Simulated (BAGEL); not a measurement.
# HF/3-21G (density fitting with qzvpp-jkfit) run of CH4GeN2 (SMILES N#[C][GeH2][NH2])

What is the vertical ionisation energy of CH4GeN2 at HF/3-21G (density fitting with qzvpp-jkfit)? 

The calculation is run with BAGEL 1.2.2.

5 further runs of the same task are left out: 3 that didn't finish, 2 set aside as unsound or not needed.

## 1. The structure to begin with

CH4GeN2 has 8 atoms, charge 0, and is taken as a singlet. SMILES: `N#[C][GeH2][NH2]`. Geometry: a GFN2-xTB relaxation, a rough one for these elements and not checked as a minimum. This is one conformer, not always the lowest.

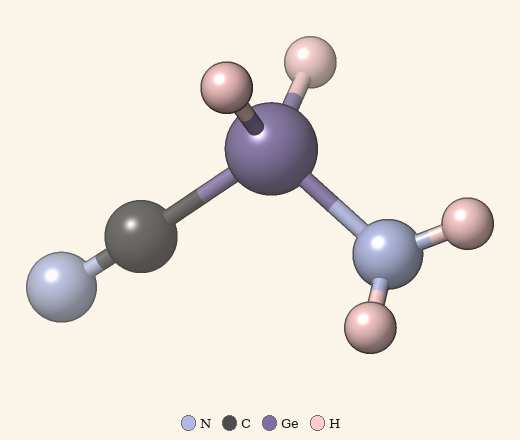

The structure, seen from a chosen angle (nitrogen light blue, carbon dark grey, germanium purple, hydrogen pink).

## 2. The energy at HF/3-21G (density fitting with qzvpp-jkfit)

calc.json reads:

```json
{ "bagel": [

{
  "title": "molecule",
  "basis": "3-21g",
  "df_basis": "qzvpp-jkfit",
  "angstrom": "true",
  "geometry": [
    { "atom": "N", "xyz": [       2.044500,      -1.129510,       1.660390 ] },
    { "atom": "C", "xyz": [       1.330610,      -0.491770,       1.033100 ] },
    { "atom": "Ge", "xyz": [       0.176480,       0.603390,      -0.034910 ] },
    { "atom": "N", "xyz": [      -1.219540,      -0.451350,      -0.461620 ] },
    { "atom": "H", "xyz": [       1.031930,       1.122450,      -1.169470 ] },
    { "atom": "H", "xyz": [      -0.349150,       1.723630,       0.805240 ] },
    { "atom": "H", "xyz": [      -1.021070,      -1.349670,      -0.880310 ] },
    { "atom": "H", "xyz": [      -1.993760,      -0.027160,      -0.952440 ] }
  ]
},

{ "title": "hf" },

{ "title": "print", "file": "orbitals.molden", "orbitals": "true" }

]}
```

On the command line:

```
$ BAGEL_NUM_THREADS=1 BAGEL calc.json > calc.out
```

Standard output:

```text
* using 1 threads per process

  ===============================================================
  ===============================================================

  *** Geometry ***

  { "atom" : "N", "xyz" : [      3.863545,     -2.134465,      3.137682 ] },
  { "atom" : "C", "xyz" : [      2.514488,     -0.929311,      1.952276 ] },
  { "atom" : "Ge", "xyz" : [      0.333499,      1.140242,     -0.065970 ] },
  { "atom" : "N", "xyz" : [     -2.304597,     -0.852928,     -0.872335 ] },
  { "atom" : "H", "xyz" : [      1.950065,      2.121123,     -2.209978 ] },
  { "atom" : "H", "xyz" : [     -0.659798,      3.257189,      1.521683 ] },
  { "atom" : "H", "xyz" : [     -1.929543,     -2.550507,     -1.663545 ] },
  { "atom" : "H", "xyz" : [     -3.767660,     -0.051325,     -1.799851 ] },

  Number of auxiliary basis functions:      567

  Since a DF basis is specified, we compute 2- and 3-index integrals:
    o Being stored without compression. Storage requirement is 0.015 GB

  Number of basis functions:       57
  Number of electrons      :       56

    * METHOD: MOLECULE                             0.20

  *** RHF ***

  === Nuclear Repulsion ===
   246.4305963908

      * DIIS with orbital gradients will be used.

  === RHF iteration (3-21g) ===
      0      -2213.43503834          0.02702714           0.05
      1      -2213.52899736          0.02105900           0.04
      2      -2213.62336378          0.00279410           0.04
      3      -2213.62559849          0.00120890           0.04
      4      -2213.62601608          0.00017169           0.04
      5      -2213.62603406          0.00005352           0.04
      6      -2213.62603610          0.00001704           0.04
      7      -2213.62603636          0.00000582           0.04
      8      -2213.62603638          0.00000399           0.04
      9      -2213.62603639          0.00000204           0.05
     10      -2213.62603639          0.00000088           0.05
     11      -2213.62603639          0.00000041           0.04
     12      -2213.62603639          0.00000011           0.04
     13      -2213.62603639          0.00000004           0.04
     14      -2213.62603639          0.00000001           0.04
     15      -2213.62603639          0.00000001           0.07
    * SCF iteration converged.

    * Permanent dipole moment:
           (    0.932212,    -0.738197,     1.383047) a.u.

    * METHOD: HF                                   0.86

    * METHOD: PRINT                                0.01

  ===============================================================
```

It took 1.3 s on 1 thread of Intel Xeon 6975P-C (Granite Rapids), shared host; peak memory 0.11 GiB.

## 3. The doublet cation at the same level

input.json reads:

```json
{ "bagel" : [

{
  "title" : "molecule",
  "basis" : "3-21g",
  "df_basis" : "qzvpp-jkfit",
  "angstrom" : true,
  "geometry" : [
    { "atom" : "N", "xyz" : [       2.044500,      -1.129510,       1.660390 ] },
    { "atom" : "C", "xyz" : [       1.330610,      -0.491770,       1.033100 ] },
    { "atom" : "Ge", "xyz" : [       0.176480,       0.603390,      -0.034910 ] },
    { "atom" : "N", "xyz" : [      -1.219540,      -0.451350,      -0.461620 ] },
    { "atom" : "H", "xyz" : [       1.031930,       1.122450,      -1.169470 ] },
    { "atom" : "H", "xyz" : [      -0.349150,       1.723630,       0.805240 ] },
    { "atom" : "H", "xyz" : [      -1.021070,      -1.349670,      -0.880310 ] },
    { "atom" : "H", "xyz" : [      -1.993760,      -0.027160,      -0.952440 ] }
  ]
},

{ "title" : "uhf", "charge" : 1, "nopen" : 1 },

{ "title" : "print", "file" : "orbitals.molden", "orbitals" : true }

]}
```

On the command line:

```
$ BAGEL_NUM_THREADS=1 BAGEL input.json > input.out
```

Standard output:

```text
* using 1 threads per process

  ===============================================================
  ===============================================================

  *** Geometry ***

  { "atom" : "N", "xyz" : [      3.863545,     -2.134465,      3.137682 ] },
  { "atom" : "C", "xyz" : [      2.514488,     -0.929311,      1.952276 ] },
  { "atom" : "Ge", "xyz" : [      0.333499,      1.140242,     -0.065970 ] },
  { "atom" : "N", "xyz" : [     -2.304597,     -0.852928,     -0.872335 ] },
  { "atom" : "H", "xyz" : [      1.950065,      2.121123,     -2.209978 ] },
  { "atom" : "H", "xyz" : [     -0.659798,      3.257189,      1.521683 ] },
  { "atom" : "H", "xyz" : [     -1.929543,     -2.550507,     -1.663545 ] },
  { "atom" : "H", "xyz" : [     -3.767660,     -0.051325,     -1.799851 ] },

  Number of auxiliary basis functions:      567

  Since a DF basis is specified, we compute 2- and 3-index integrals:
    o Being stored without compression. Storage requirement is 0.015 GB

  Number of basis functions:       57
  Number of electrons      :       56

    * METHOD: MOLECULE                             0.19

  *** Open-shell HF ***

  === Nuclear Repulsion ===
   246.4305963908

      * DIIS with orbital gradients will be used.

  === UHF iteration (3-21g) ===
      0      -2213.03090780          0.05101221           0.09
      1      -2213.14691686          0.04693535           0.09
      2      -2213.18042218          0.04551396           0.08
      3      -2213.29178679          0.00411992           0.11
      4      -2213.29841833          0.00255956           0.10
      5      -2213.30166835          0.00095702           0.10
      6      -2213.30214766          0.00027927           0.09
      7      -2213.30231416          0.00010063           0.08
      8      -2213.30236812          0.00004941           0.08
      9      -2213.30238874          0.00001813           0.09
     10      -2213.30239306          0.00000869           0.09
     11      -2213.30239386          0.00000685           0.08
     12      -2213.30239445          0.00000466           0.08
     13      -2213.30239526          0.00000239           0.08
     14      -2213.30239601          0.00000100           0.08
     15      -2213.30239643          0.00000065           0.13
     16      -2213.30239685          0.00000048           0.10
     17      -2213.30239740          0.00000038           0.10
     18      -2213.30239766          0.00000036           0.10
     19      -2213.30239796          0.00000035           0.10
     20      -2213.30239824          0.00000035           0.08
     21      -2213.30239875          0.00000033           0.08
     22      -2213.30239966          0.00000029           0.08
     23      -2213.30240084          0.00000024           0.09
     24      -2213.30240116          0.00000016           0.09
     25      -2213.30240151          0.00000013           0.09
     26      -2213.30240158          0.00000008           0.08
     27      -2213.30240160          0.00000004           0.08
     28      -2213.30240161          0.00000003           0.08
     29      -2213.30240162          0.00000002           0.08
     30      -2213.30240162          0.00000002           0.09
     31      -2213.30240163          0.00000001           0.10
     32      -2213.30240163          0.00000001           0.13
     33      -2213.30240163          0.00000001           0.12
     34      -2213.30240163          0.00000001           0.09
     35      -2213.30240163          0.00000001           0.09
    * SCF iteration converged.

    * S^2 (UHF) is 0.7625

    * Permanent dipole moment:
           (    2.829702,    -0.072717,     2.248252) a.u.

    * METHOD: UHF                                  3.46

    * METHOD: PRINT                                0.00

  ===============================================================
```

It took 3.9 s on 1 thread of Intel Xeon 6975P-C (Granite Rapids), shared host; peak memory 0.11 GiB.

## 4. Summary of results

Level: HF/3-21G (density fitting with qzvpp-jkfit).

```
                                          quantity           value
                     singlet CH4GeN2: total energy  -2213.62604 Eh
                    singlet CH4GeN2: dipole moment          4.64 D
                      singlet CH4GeN2: HOMO energy       -11.10 eV
                      singlet CH4GeN2: LUMO energy         3.49 eV
                    singlet CH4GeN2: HOMO–LUMO gap        14.59 eV
                      doublet cation: total energy  -2213.30240 Eh
                              doublet cation: ⟨S²⟩           0.762
vertical ionisation energy (to the doublet cation)        8.807 eV
```

The vertical ionisation energy comes to 8.81 eV (850 kJ/mol). The negative HOMO energy of the first species, 11.10 eV, lies 2.30 eV above that difference.
